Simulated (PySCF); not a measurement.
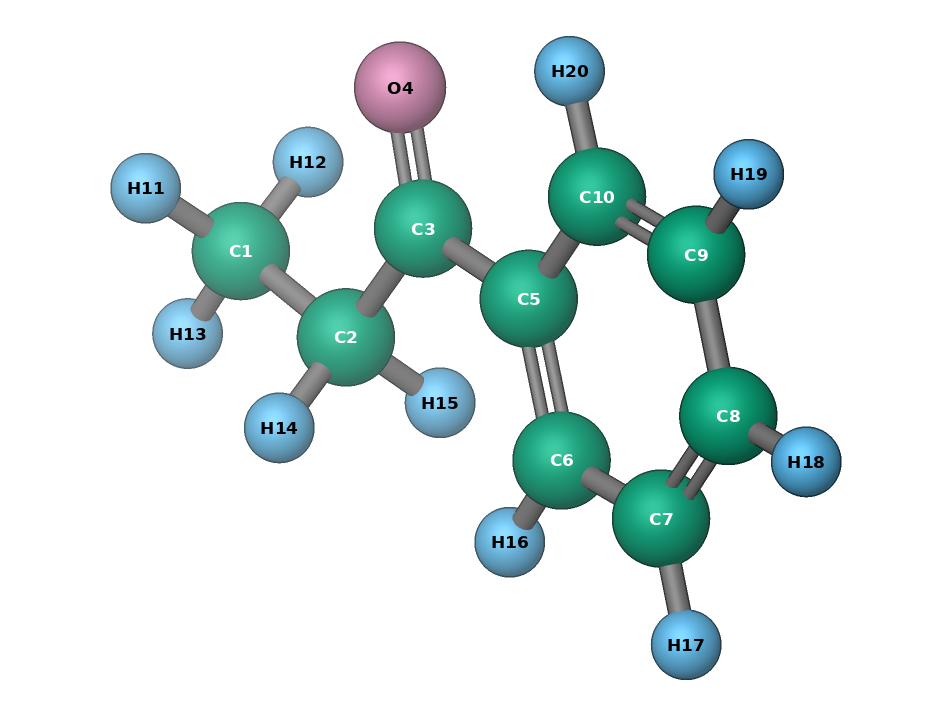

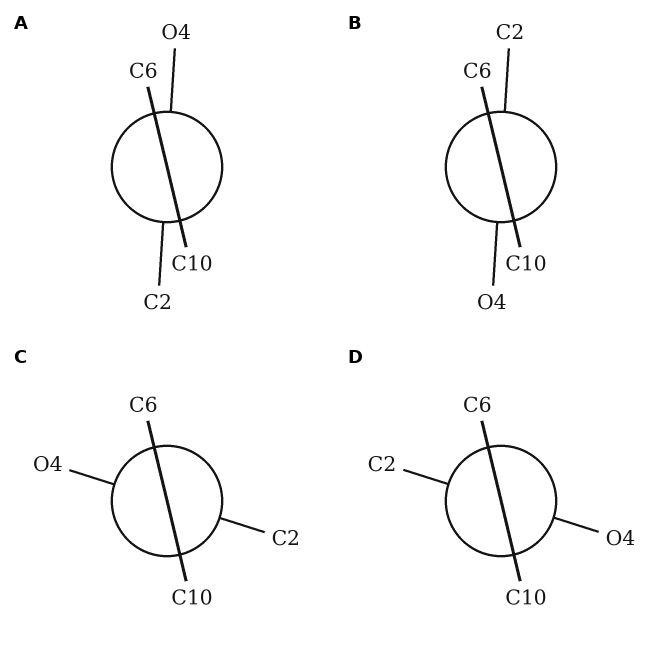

Depth is shown by fading: the farther an atom, the more it takes the colour of the background. Bonds that would overlap in a projection are set slightly apart. Computed geometry: PBE0-D3(BJ)/def2-SVP optimisation. No frequency run is at hand to confirm it as a minimum.

### Which Newman projection shows the view along C5–C3, with C5 in front?

B. The torsion angle C6–C5–C3–O4 is −179°, antiperiplanar (anti).

Timing: the PBE0-D3(BJ)/def2-SVP geometry optimisation behind this (20 atoms in its input) took 2.5 min on one thread (processor not recorded).
